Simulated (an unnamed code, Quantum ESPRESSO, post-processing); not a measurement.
# Band offsets of the AlAs/GaAs(110) superlattice, 5 + 5 layers, a = 5.625 Å, part 6 of 7

How do the band edges meet in the AlAs/GaAs(110) superlattice, 5 + 5 layers, a = 5.625 Å?

Quantum ESPRESSO 7.5; plane-wave DFT, LDA, GBRV ultrasoft pseudopotentials; cross-check by the unnamed code with PAW datasets.

So far. Step 3 (Self-consistent run of bulk AlAs): The run needed 7 iterations to bring the estimated error under 1e-07 Ry. Step 11 (Self-consistent run of the superlattice): The run needed 21 iterations to bring the estimated error under 1e-07 Ry; the largest force on any atom, held or free, is 0.04 eV/Å.

## 14. Projected density of states

projwfc.x splits the states by atom and orbital; the spilling says how much the atomic basis misses.

pdos.in reads:

```
&projwfc
  prefix = 'ab'
  outdir = './out'
  filpdos = 'pdos'
  Emin = 3.613
  Emax = 10.613
  DeltaE = 0.05
  ngauss = 0
  degauss = 0.006
/
```

Command:

```bash
$ OMP_NUM_THREADS=1 mpirun -n 4 projwfc.x -in pdos.in > pdos.out
```

Numbers of over 12 decimals in the logs are rounded to 6 here.

What it wrote:

```text
[banner, memory and clock lines left out]
Program PROJWFC v.7.5 starts

          URL

     ./out/ab.save/

     IMPORTANT: XC functional enforced from input :
     Exchange-correlation= PZ
                           (   1   1   0   0   0   0   0)
     Any further DFT definition will be discarded
     Please, verify this is what you really want

     Gaussian broadening (read from input): ngauss,degauss=   0    0.006000

     Calling projwave ....
     one sub-group per band group will be used

     linear algebra parallelized on   4 procs

  Problem Sizes
  natomwfc =          120
  nx       =           60
  nbnd     =           96
  nkstot   =           20
  npwx     =         3232
  nkb      =          315

     Atomic states used for projection
     (read from pseudopotential files):

     state #   1: atom   1 (Al ), wfc  1 (l=0 m= 1)
     state #   2: atom   1 (Al ), wfc  2 (l=1 m= 1)
     state #   3: atom   1 (Al ), wfc  2 (l=1 m= 2)
     state #   4: atom   1 (Al ), wfc  2 (l=1 m= 3)
     state #   5: atom   2 (As ), wfc  1 (l=0 m= 1)
     state #   6: atom   2 (As ), wfc  2 (l=1 m= 1)
     state #   7: atom   2 (As ), wfc  2 (l=1 m= 2)
     state #   8: atom   2 (As ), wfc  2 (l=1 m= 3)
     state #   9: atom   3 (Al ), wfc  1 (l=0 m= 1)
     state #  10: atom   3 (Al ), wfc  2 (l=1 m= 1)
     state #  11: atom   3 (Al ), wfc  2 (l=1 m= 2)
     state #  12: atom   3 (Al ), wfc  2 (l=1 m= 3)
     state #  13: atom   4 (As ), wfc  1 (l=0 m= 1)
     state #  14: atom   4 (As ), wfc  2 (l=1 m= 1)
     state #  15: atom   4 (As ), wfc  2 (l=1 m= 2)
     state #  16: atom   4 (As ), wfc  2 (l=1 m= 3)
     state #  17: atom   5 (Al ), wfc  1 (l=0 m= 1)
     state #  18: atom   5 (Al ), wfc  2 (l=1 m= 1)
     state #  19: atom   5 (Al ), wfc  2 (l=1 m= 2)
     state #  20: atom   5 (Al ), wfc  2 (l=1 m= 3)
     state #  21: atom   6 (As ), wfc  1 (l=0 m= 1)
     state #  22: atom   6 (As ), wfc  2 (l=1 m= 1)
     state #  23: atom   6 (As ), wfc  2 (l=1 m= 2)
     state #  24: atom   6 (As ), wfc  2 (l=1 m= 3)
     state #  25: atom   7 (Al ), wfc  1 (l=0 m= 1)
     state #  26: atom   7 (Al ), wfc  2 (l=1 m= 1)
     state #  27: atom   7 (Al ), wfc  2 (l=1 m= 2)
     state #  28: atom   7 (Al ), wfc  2 (l=1 m= 3)
     state #  29: atom   8 (As ), wfc  1 (l=0 m= 1)
     state #  30: atom   8 (As ), wfc  2 (l=1 m= 1)
     state #  31: atom   8 (As ), wfc  2 (l=1 m= 2)
     state #  32: atom   8 (As ), wfc  2 (l=1 m= 3)
     state #  33: atom   9 (Al ), wfc  1 (l=0 m= 1)
     state #  34: atom   9 (Al ), wfc  2 (l=1 m= 1)
     state #  35: atom   9 (Al ), wfc  2 (l=1 m= 2)
     state #  36: atom   9 (Al ), wfc  2 (l=1 m= 3)
     state #  37: atom  10 (As ), wfc  1 (l=0 m= 1)
     state #  38: atom  10 (As ), wfc  2 (l=1 m= 1)
     state #  39: atom  10 (As ), wfc  2 (l=1 m= 2)
     state #  40: atom  10 (As ), wfc  2 (l=1 m= 3)
     state #  41: atom  11 (Ga ), wfc  1 (l=1 m= 1)
     state #  42: atom  11 (Ga ), wfc  1 (l=1 m= 2)
     state #  43: atom  11 (Ga ), wfc  1 (l=1 m= 3)
     state #  44: atom  11 (Ga ), wfc  2 (l=2 m= 1)
     state #  45: atom  11 (Ga ), wfc  2 (l=2 m= 2)
     state #  46: atom  11 (Ga ), wfc  2 (l=2 m= 3)
     state #  47: atom  11 (Ga ), wfc  2 (l=2 m= 4)
     state #  48: atom  11 (Ga ), wfc  2 (l=2 m= 5)
     state #  49: atom  11 (Ga ), wfc  3 (l=0 m= 1)
     state #  50: atom  11 (Ga ), wfc  4 (l=1 m= 1)
     state #  51: atom  11 (Ga ), wfc  4 (l=1 m= 2)
     state #  52: atom  11 (Ga ), wfc  4 (l=1 m= 3)
     state #  53: atom  12 (As ), wfc  1 (l=0 m= 1)
     state #  54: atom  12 (As ), wfc  2 (l=1 m= 1)
     state #  55: atom  12 (As ), wfc  2 (l=1 m= 2)
     state #  56: atom  12 (As ), wfc  2 (l=1 m= 3)
     state #  57: atom  13 (Ga ), wfc  1 (l=1 m= 1)
     state #  58: atom  13 (Ga ), wfc  1 (l=1 m= 2)
     state #  59: atom  13 (Ga ), wfc  1 (l=1 m= 3)
     state #  60: atom  13 (Ga ), wfc  2 (l=2 m= 1)
     state #  61: atom  13 (Ga ), wfc  2 (l=2 m= 2)
     state #  62: atom  13 (Ga ), wfc  2 (l=2 m= 3)
     state #  63: atom  13 (Ga ), wfc  2 (l=2 m= 4)
     state #  64: atom  13 (Ga ), wfc  2 (l=2 m= 5)
     state #  65: atom  13 (Ga ), wfc  3 (l=0 m= 1)
     state #  66: atom  13 (Ga ), wfc  4 (l=1 m= 1)
     state #  67: atom  13 (Ga ), wfc  4 (l=1 m= 2)
     state #  68: atom  13 (Ga ), wfc  4 (l=1 m= 3)
     state #  69: atom  14 (As ), wfc  1 (l=0 m= 1)
     state #  70: atom  14 (As ), wfc  2 (l=1 m= 1)
     state #  71: atom  14 (As ), wfc  2 (l=1 m= 2)
     state #  72: atom  14 (As ), wfc  2 (l=1 m= 3)
     state #  73: atom  15 (Ga ), wfc  1 (l=1 m= 1)
     state #  74: atom  15 (Ga ), wfc  1 (l=1 m= 2)
     state #  75: atom  15 (Ga ), wfc  1 (l=1 m= 3)
     state #  76: atom  15 (Ga ), wfc  2 (l=2 m= 1)
     state #  77: atom  15 (Ga ), wfc  2 (l=2 m= 2)
     state #  78: atom  15 (Ga ), wfc  2 (l=2 m= 3)
     state #  79: atom  15 (Ga ), wfc  2 (l=2 m= 4)
     state #  80: atom  15 (Ga ), wfc  2 (l=2 m= 5)
     state #  81: atom  15 (Ga ), wfc  3 (l=0 m= 1)
     state #  82: atom  15 (Ga ), wfc  4 (l=1 m= 1)
     state #  83: atom  15 (Ga ), wfc  4 (l=1 m= 2)
     state #  84: atom  15 (Ga ), wfc  4 (l=1 m= 3)
     state #  85: atom  16 (As ), wfc  1 (l=0 m= 1)
     state #  86: atom  16 (As ), wfc  2 (l=1 m= 1)
     state #  87: atom  16 (As ), wfc  2 (l=1 m= 2)
     state #  88: atom  16 (As ), wfc  2 (l=1 m= 3)
     state #  89: atom  17 (Ga ), wfc  1 (l=1 m= 1)
     state #  90: atom  17 (Ga ), wfc  1 (l=1 m= 2)
     state #  91: atom  17 (Ga ), wfc  1 (l=1 m= 3)
     state #  92: atom  17 (Ga ), wfc  2 (l=2 m= 1)
     state #  93: atom  17 (Ga ), wfc  2 (l=2 m= 2)
     state #  94: atom  17 (Ga ), wfc  2 (l=2 m= 3)
     state #  95: atom  17 (Ga ), wfc  2 (l=2 m= 4)
     state #  96: atom  17 (Ga ), wfc  2 (l=2 m= 5)
     state #  97: atom  17 (Ga ), wfc  3 (l=0 m= 1)
     state #  98: atom  17 (Ga ), wfc  4 (l=1 m= 1)
     state #  99: atom  17 (Ga ), wfc  4 (l=1 m= 2)
     state # 100: atom  17 (Ga ), wfc  4 (l=1 m= 3)
     state # 101: atom  18 (As ), wfc  1 (l=0 m= 1)
     state # 102: atom  18 (As ), wfc  2 (l=1 m= 1)
     state # 103: atom  18 (As ), wfc  2 (l=1 m= 2)
     state # 104: atom  18 (As ), wfc  2 (l=1 m= 3)
     state # 105: atom  19 (Ga ), wfc  1 (l=1 m= 1)
     state # 106: atom  19 (Ga ), wfc  1 (l=1 m= 2)
     state # 107: atom  19 (Ga ), wfc  1 (l=1 m= 3)
     state # 108: atom  19 (Ga ), wfc  2 (l=2 m= 1)
     state # 109: atom  19 (Ga ), wfc  2 (l=2 m= 2)
     state # 110: atom  19 (Ga ), wfc  2 (l=2 m= 3)
     state # 111: atom  19 (Ga ), wfc  2 (l=2 m= 4)
     state # 112: atom  19 (Ga ), wfc  2 (l=2 m= 5)
     state # 113: atom  19 (Ga ), wfc  3 (l=0 m= 1)
     state # 114: atom  19 (Ga ), wfc  4 (l=1 m= 1)
     state # 115: atom  19 (Ga ), wfc  4 (l=1 m= 2)
     state # 116: atom  19 (Ga ), wfc  4 (l=1 m= 3)
     state # 117: atom  20 (As ), wfc  1 (l=0 m= 1)
     state # 118: atom  20 (As ), wfc  2 (l=1 m= 1)
     state # 119: atom  20 (As ), wfc  2 (l=1 m= 2)
     state # 120: atom  20 (As ), wfc  2 (l=1 m= 3)

[... projections of each state ...]
Lowdin Charges:

     Atom #   1: total charge =   2.6875, s =  0.8928,
     Atom #   1: total charge =   2.6875, p =  1.7946, pz=  0.6005, px=  0.5956, py=  0.5986,
     Atom #   1: total charge =   2.6875, d =  0.0000, dz2=  0.0000, dxz=  0.0000, dyz=  0.0000, dx2-y2=  0.0000, dxy=  0.0000,
     Atom #   2: total charge =   5.2189, s =  1.4332,
     Atom #   2: total charge =   5.2189, p =  3.7857, pz=  1.2364, px=  1.2585, py=  1.2908,
     Atom #   2: total charge =   5.2189, d =  0.0000, dz2=  0.0000, dxz=  0.0000, dyz=  0.0000, dx2-y2=  0.0000, dxy=  0.0000,
     Atom #   3: total charge =   2.6686, s =  0.8866,
     Atom #   3: total charge =   2.6686, p =  1.7820, pz=  0.5966, px=  0.5919, py=  0.5935,
     Atom #   3: total charge =   2.6686, d =  0.0000, dz2=  0.0000, dxz=  0.0000, dyz=  0.0000, dx2-y2=  0.0000, dxy=  0.0000,
     Atom #   4: total charge =   5.2901, s =  1.4172,
     Atom #   4: total charge =   5.2901, p =  3.8729, pz=  1.2949, px=  1.2883, py=  1.2897,
     Atom #   4: total charge =   5.2901, d =  0.0000, dz2=  0.0000, dxz=  0.0000, dyz=  0.0000, dx2-y2=  0.0000, dxy=  0.0000,
     Atom #   5: total charge =   2.6650, s =  0.8851,
     Atom #   5: total charge =   2.6650, p =  1.7799, pz=  0.5955, px=  0.5910, py=  0.5934,
     Atom #   5: total charge =   2.6650, d =  0.0000, dz2=  0.0000, dxz=  0.0000, dyz=  0.0000, dx2-y2=  0.0000, dxy=  0.0000,
     Atom #   6: total charge =   5.2889, s =  1.4170,
     Atom #   6: total charge =   5.2889, p =  3.8720, pz=  1.2946, px=  1.2879, py=  1.2895,
     Atom #   6: total charge =   5.2889, d =  0.0000, dz2=  0.0000, dxz=  0.0000, dyz=  0.0000, dx2-y2=  0.0000, dxy=  0.0000,
     Atom #   7: total charge =   2.6686, s =  0.8866,
     Atom #   7: total charge =   2.6686, p =  1.7821, pz=  0.5966, px=  0.5920, py=  0.5935,
     Atom #   7: total charge =   2.6686, d =  0.0000, dz2=  0.0000, dxz=  0.0000, dyz=  0.0000, dx2-y2=  0.0000, dxy=  0.0000,
     Atom #   8: total charge =   5.2902, s =  1.4172,
     Atom #   8: total charge =   5.2902, p =  3.8730, pz=  1.2949, px=  1.2884, py=  1.2897,
     Atom #   8: total charge =   5.2902, d =  0.0000, dz2=  0.0000, dxz=  0.0000, dyz=  0.0000, dx2-y2=  0.0000, dxy=  0.0000,
     Atom #   9: total charge =   2.6875, s =  0.8928,
     Atom #   9: total charge =   2.6875, p =  1.7946, pz=  0.6005, px=  0.5956, py=  0.5986,
     Atom #   9: total charge =   2.6875, d =  0.0000, dz2=  0.0000, dxz=  0.0000, dyz=  0.0000, dx2-y2=  0.0000, dxy=  0.0000,
     Atom #  10: total charge =   5.2189, s =  1.4332,
     Atom #  10: total charge =   5.2189, p =  3.7857, pz=  1.2364, px=  1.2585, py=  1.2908,
     Atom #  10: total charge =   5.2189, d =  0.0000, dz2=  0.0000, dxz=  0.0000, dyz=  0.0000, dx2-y2=  0.0000, dxy=  0.0000,
     Atom #  11: total charge =  18.9372, s =  1.0561,
     Atom #  11: total charge =  18.9372, p =  7.8912, pz=  2.6319, px=  2.6279, py=  2.6313,
     Atom #  11: total charge =  18.9372, d =  9.9900, dz2=  1.9978, dxz=  1.9975, dyz=  1.9988, dx2-y2=  1.9984, dxy=  1.9975,
     Atom #  12: total charge =   5.0801, s =  1.4722,
     Atom #  12: total charge =   5.0801, p =  3.6079, pz=  1.2376, px=  1.1991, py=  1.1712,
     Atom #  12: total charge =   5.0801, d =  0.0000, dz2=  0.0000, dxz=  0.0000, dyz=  0.0000, dx2-y2=  0.0000, dxy=  0.0000,
     Atom #  13: total charge =  18.9546, s =  1.0618,
     Atom #  13: total charge =  18.9546, p =  7.9030, pz=  2.6367, px=  2.6312, py=  2.6351,
     Atom #  13: total charge =  18.9546, d =  9.9898, dz2=  1.9978, dxz=  1.9974, dyz=  1.9987, dx2-y2=  1.9984, dxy=  1.9974,
     Atom #  14: total charge =   5.0150, s =  1.4959,
     Atom #  14: total charge =   5.0150, p =  3.5191, pz=  1.1772, px=  1.1695, py=  1.1723,
     Atom #  14: total charge =   5.0150, d =  0.0000, dz2=  0.0000, dxz=  0.0000, dyz=  0.0000, dx2-y2=  0.0000, dxy=  0.0000,
     Atom #  15: total charge =  18.9579, s =  1.0635,
     Atom #  15: total charge =  18.9579, p =  7.9047, pz=  2.6376, px=  2.6320, py=  2.6351,
     Atom #  15: total charge =  18.9579, d =  9.9897, dz2=  1.9977, dxz=  1.9975, dyz=  1.9987, dx2-y2=  1.9984, dxy=  1.9974,
     Atom #  16: total charge =   5.0165, s =  1.4961,
     Atom #  16: total charge =   5.0165, p =  3.5204, pz=  1.1776, px=  1.1702, py=  1.1726,
     Atom #  16: total charge =   5.0165, d =  0.0000, dz2=  0.0000, dxz=  0.0000, dyz=  0.0000, dx2-y2=  0.0000, dxy=  0.0000,
     Atom #  17: total charge =  18.9546, s =  1.0618,
     Atom #  17: total charge =  18.9546, p =  7.9030, pz=  2.6367, px=  2.6312, py=  2.6351,
     Atom #  17: total charge =  18.9546, d =  9.9898, dz2=  1.9978, dxz=  1.9974, dyz=  1.9987, dx2-y2=  1.9984, dxy=  1.9974,
     Atom #  18: total charge =   5.0150, s =  1.4959,
     Atom #  18: total charge =   5.0150, p =  3.5191, pz=  1.1772, px=  1.1695, py=  1.1723,
     Atom #  18: total charge =   5.0150, d =  0.0000, dz2=  0.0000, dxz=  0.0000, dyz=  0.0000, dx2-y2=  0.0000, dxy=  0.0000,
     Atom #  19: total charge =  18.9373, s =  1.0561,
     Atom #  19: total charge =  18.9373, p =  7.8912, pz=  2.6319, px=  2.6279, py=  2.6313,
     Atom #  19: total charge =  18.9373, d =  9.9900, dz2=  1.9978, dxz=  1.9975, dyz=  1.9988, dx2-y2=  1.9984, dxy=  1.9975,
     Atom #  20: total charge =   5.0802, s =  1.4722,
     Atom #  20: total charge =   5.0802, p =  3.6079, pz=  1.2376, px=  1.1991, py=  1.1713,
     Atom #  20: total charge =   5.0802, d =  0.0000, dz2=  0.0000, dxz=  0.0000, dyz=  0.0000, dx2-y2=  0.0000, dxy=  0.0000,
     Spilling Parameter:   0.0023
```

Numbers from this step:

- spilling of the projection: 0.0023

The density of states has structure finer than the step of the table below, so its rows give means over 0.25 eV, whole bins alone (the curve runs from -3.00 to 2.30 eV). Peaks (eV: height): -2.950: 22.2, -2.300: 20.5, -1.700: 15.1.

Gaussian width 0.006 Ry; cut where the computed bands begin to run out. The density of states by energy, zero at the Fermi level; means over each step:

| energy (eV) | density of states (states/eV a cell) |
| --- | --- |
| -2.75 | 13.4 |
| -2.50 | 13.1 |
| -2.25 | 16.8 |
| -2.00 | 11.2 |
| -1.75 | 13.0 |
| -1.50 | 10.0 |
| -1.25 | 5.92 |
| -1.00 | 3.98 |
| -0.75 | 2.19 |
| -0.50 | 0.485 |
| -0.25 | 0.00954 |
| 0.00 | 0 |
| 0.25 | 0.0102 |
| 0.50 | 0.289 |
| 0.75 | 1.79 |
| 1.00 | 4.24 |
| 1.25 | 6.15 |
| 1.50 | 8.78 |
| 1.75 | 11.6 |
| 2.00 | 13.4 |

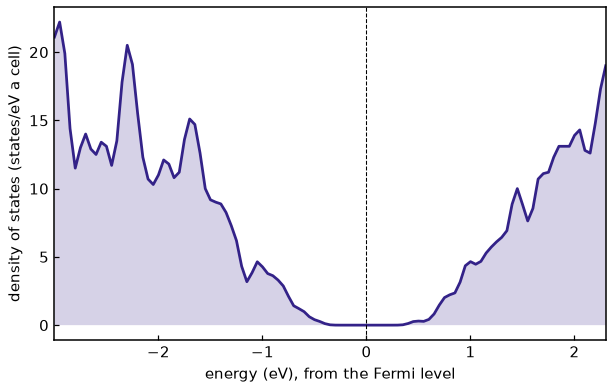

Density of states, plotted against energy.

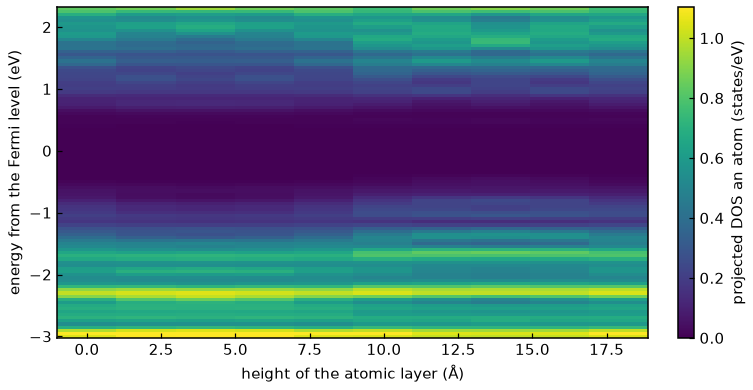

Projected DOS an atom over height of the atomic layer and energy from the Fermi level. Columns are the atomic layers from the bottom up.

Löwdin valence electrons by atom:

```csv
atom,Löwdin valence electrons (e)
Al1,2.7
As2,5.2
Al3,2.7
As4,5.3
Al5,2.7
As6,5.3
Al7,2.7
As8,5.3
Al9,2.7
As10,5.2
Ga11,18.9
As12,5.1
Ga13,19.0
As14,5.0
Ga15,19.0
As16,5.0
Ga17,19.0
As18,5.0
Ga19,18.9
As20,5.1
```

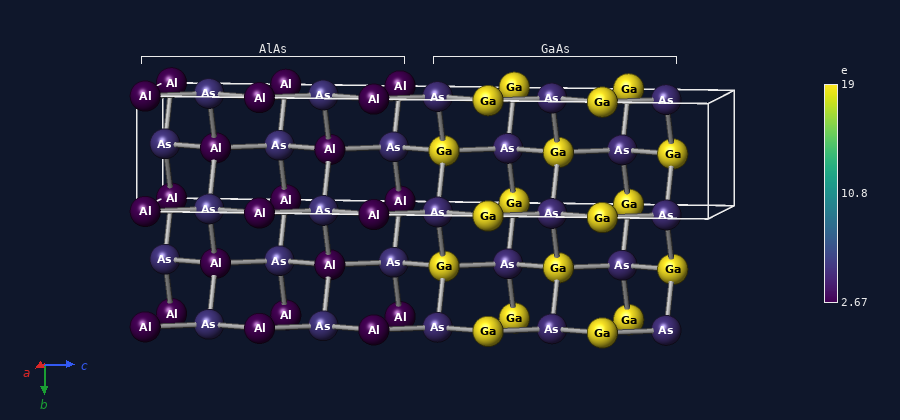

Atoms coloured by Löwdin valence electrons. 1×2×1 cells are drawn. Some periodic images of atoms are drawn too.

The atomic orbitals miss 0.2 % of the occupied states; for empty states the projections can miss much more.

## 15. The line-up

Each edge is taken over its own crystal's mean potential and then placed on the mean potential of those layers in the superlattice:

| crystal | valence top − mean (eV) | conduction bottom − mean (eV) | mean in the superlattice (eV) |
| --- | --- | --- | --- |
| AlAs | -3.024 | -1.723 | 8.765 |
| GaAs | -2.484 | -2.081 | 8.717 |

Valence offset = (-2.484 + 8.717) − (-3.024 + 8.765) = 0.491 eV; conduction offset = -0.407 eV.

## 16. Cross-check with the unnamed code of bulk AlAs

As a check, the same structure is run in the unnamed code.

Level of this step: plane-wave DFT, LDA, unnamed-code PAW (unnamed code).

input.yaml reads:

```yaml
crystal:
  lattice:
    - [5.625, 0.0, 0.0]
    - [0.0, 3.9774756442, 0.0]
    - [0.0, 0.0, 3.9774756442]
  atoms:
    - { symbol: Al, position: [0.0, 0.0, 0.0] }
    - { symbol: As, position: [0.25, 0.5, 0.0] }
    - { symbol: Al, position: [0.5, 0.5, 0.5] }
    - { symbol: As, position: [0.75, 0.0, 0.5] }
kpoints:
  mp_grid: { grid: [6, 8, 8] }
hamiltonian:
  xc: lda
scf:
  occupations: { method: fermi_dirac, width: 0.02 }
  convergence: { dr2_threshold: 1.0e-08 }
output:
  eigenvalues: true
checkpoint:
  write: az.a.run
  compress: false
  write_wavefunctions: false
```

Command:

```bash
$ dft run input.yaml --threads 4 --pin off --max-ram 8192MiB --backend cpu --events-out ev --progress --plain --runs-dir out
```

What it wrote:

```text
[...]
Crystal: 4 atoms, lattice volume = 88.989 Å³
Basis set: ecut = 420 eV, 1739 PW (Γ)
Bands: 22, of which v1, the nominal top of the filled ones, is band 18 counted from 1 (17 counted from 0)
Symmetry: 16 space group operations
[...]
k-points: 60 of 384 (time reversal used)
[...]
SCF iter   1: F=—  HF=-10574.984698 eV  |F-HF|=—  |Δ(HF+E_count)|=         —  Δρ=4.00e-3  dr2=7.55e-3  ethr=1.77e-3  ⟨swp⟩=6.6  Hψ=6564  notcnv=0
[...]
SCF iter   7: F=-10574.982268 eV  HF=-10574.982268 eV  |F-HF|=5.22e-10  |Δ(HF+E_count)|=   6.86e-9  Δρ=1.28e-6  dr2=2.10e-9  ethr=2.78e-11  ⟨swp⟩=2.9  Hψ=3043  notcnv=0
SCF 1 converged in 7 iterations: F = -10574.982268 eV  dr2 = 2.10e-9
[...]
SCF converged after 7 iterations
Free energy (F): -10574.982268 eV
[...]
Internal energy: -10574.982268 eV  (E = F + TS)
E sigma→0 (E₀):  -10574.982268 eV
Fermi energy:    6.992181 eV
[...]
--- Band table (eV; the first three rows and the last of 60) ---
  k-point 0: bands = [... 14 lower, 4.1212, 6.3294, 6.3295, 6.3295, 7.6500, 8.3288, 8.5439, 10.6304]
  k-point 1: bands = [... 14 lower, 4.2187, 5.3104, 6.0273, 6.2981, 8.0198, 9.0867, 9.2926, 10.6051]
  k-point 2: bands = [... 14 lower, 3.8368, 4.4996, 5.2492, 6.1663, 8.4763, 9.7655, 10.7603, 11.0265]
  k-point 59: bands = [... 14 lower, 3.0683, 3.0683, 3.4379, 3.4379, 10.5919, 10.5919, 12.0006, 12.0006]
```

The job ended after 2 s (4 threads; peak memory 0.41 GiB).

Read from the output:

| Item | Value |
| --- | --- |
| free energy | -10574.9823 eV |
| Fermi energy | 6.992 eV |
| gap by band count | 1.320 eV |
| symmetry operations | 16 |

## 17. Cross-check with the unnamed code of bulk GaAs

input.yaml, the sections that differ from step 16:

```yaml
crystal:
  lattice:
    - [5.625, 0.0, 0.0]
    - [0.0, 3.9774756442, 0.0]
    - [0.0, 0.0, 3.9774756442]
  atoms:
    - { symbol: Ga, position: [0.0, 0.0, 0.0] }
    - { symbol: As, position: [0.25, 0.5, 0.0] }
    - { symbol: Ga, position: [0.5, 0.5, 0.5] }
    - { symbol: As, position: [0.75, 0.0, 0.5] }
checkpoint:
  write: az.b.run
  compress: false
  write_wavefunctions: false
# kpoints, hamiltonian, scf, output: as in step 16
```

What it wrote:

```text
[...]
Crystal: 4 atoms, lattice volume = 88.989 Å³
Basis set: ecut = 420 eV, 1739 PW (Γ)
Bands: 34, of which v1, the nominal top of the filled ones, is band 28 counted from 1 (27 counted from 0)
Symmetry: 16 space group operations
[...]
k-points: 60 of 384 (time reversal used)
[...]
SCF iter   1: F=—  HF=-16962.595733 eV  |F-HF|=—  |Δ(HF+E_count)|=         —  Δρ=5.16e-3  dr2=1.56e-2  ethr=1.77e-3  ⟨swp⟩=6.1  Hψ=7495  notcnv=0
[...]
SCF iter   3: F=—  HF=-16962.589157 eV  |F-HF|=—  |Δ(HF+E_count)|=   4.27e-4  Δρ=6.17e-4  dr2=3.18e-4  ethr=7.17e-6  ⟨swp⟩=2.0  Hψ=2686  notcnv=0  defer=48
automatic band count: iteration 3 solves 33 bands in place of 34: the levels show a gap, and the empty bands left out lie too high to hold charge; the band table lists the bands solved (type scf.n_extra_bands for more)
SCF iter   4: F=—  HF=-16962.589043 eV  |F-HF|=—  |Δ(HF+E_count)|=   1.14e-4  Δρ=2.47e-4  dr2=5.65e-5  ethr=5.68e-7  ⟨swp⟩=2.2  Hψ=3122  notcnv=0  defer=48
[...]
SCF iter   8: F=-16962.589031 eV  HF=-16962.589031 eV  |F-HF|=1.12e-9  |Δ(HF+E_count)|=   1.71e-9  Δρ=8.61e-7  dr2=3.65e-10  ethr=1.01e-11  ⟨swp⟩=3.0  Hψ=5106  notcnv=0
SCF 1 converged in 8 iterations: F = -16962.589031 eV  dr2 = 3.65e-10
[...]
SCF converged after 8 iterations
Free energy (F): -16962.589031 eV
[...]
Internal energy: -16962.589031 eV  (E = F + TS)
E sigma→0 (E₀):  -16962.589031 eV
Entropy (-TS):   -0.000000 eV (-0.000 meV/atom)
Fermi energy:    8.289220 eV
[...]
--- Band table (eV; the first three rows and the last of 60) ---
  k-point 0: bands = [... 24 lower, 5.3409, 8.0780, 8.0786, 8.0786, 8.4770, 9.4018, 9.6289, 11.7702, ... 1 higher]
  k-point 1: bands = [... 24 lower, 5.4511, 6.5350, 7.6614, 8.0142, 9.6081, 9.6180, 10.5524, 11.7847, ... 1 higher]
  k-point 2: bands = [... 24 lower, 4.8635, 5.7691, 6.6711, 7.7929, 9.9261, 10.3098, 12.0843, 12.2520, ... 1 higher]
  k-point 59: bands = [... 24 lower, 4.4514, 4.4514, 4.6416, 4.6416, 12.6852, 12.6852, 12.7246, 12.7246, ... 1 higher]
```

Elapsed: 3.4 s, on 4 threads; peak memory 0.46 GiB.

Read from the output:

| Property | Result |
| --- | --- |
| free energy | -16962.5890 eV |
| Fermi energy | 8.289 eV |
| gap by band count | 0.3984 eV |

## 18. Offsets by the unnamed code's align-bands

Level of this step: band offsets by dft align-bands; plane-wave DFT, LDA, unnamed-code PAW (unnamed code).

align.yaml reads:

```yaml
offset:
  left:
    bulk: { run: az.a.run }
    window: [1.988737822087, 5.966213466261]
    period: 3.977475644174
  right:
    bulk: { run: az.b.run }
    window: [11.93242693252, 15.9099025767]
    period: 3.977475644174
  interface: { run: relax.run, axis: 3 }
```

Command:

```bash
$ dft align-bands align.yaml -- --threads 4 --pin off
```

What it wrote:

```text
Error: offset.right.bulk (az.b.run): the run's report holds no band edges: run a crystal with a gap at scf.occupations.method: fixed (a smearing can hide a gap that it is not narrow beside), with an empty band (scf.n_extra_bands) and scf.self_checks: high or output.eigenvalues: true, and of a metal say metal: true
```

Wall time 0.07 s (4 threads).

The program refused the input before any cycle.

The program's message: “Error: offset.right.bulk (az.b.run): the run's report holds no band edges: run a crystal with a gap at scf.occupations.method: fixed (a smearing can hide a gap that it is not narrow beside), with an e …”

[end of part 6 of 7]

[Logs are printed without paths, hosts, clocks, repeated set-up lines and the standing remarks that a program may print on its own settings, such as how far it seeks lower states.]

[Hosts, paths, dates, database ids (printed as entryN), source tags and the programs' standing remarks are cut or masked in the printed files.]

[Maps of the electrostatic potential energy from the unnamed code leave out the sawtooth potential of an applied field or a dipole correction, so their vacuum need not be flat; planar profiles and work functions include it.]
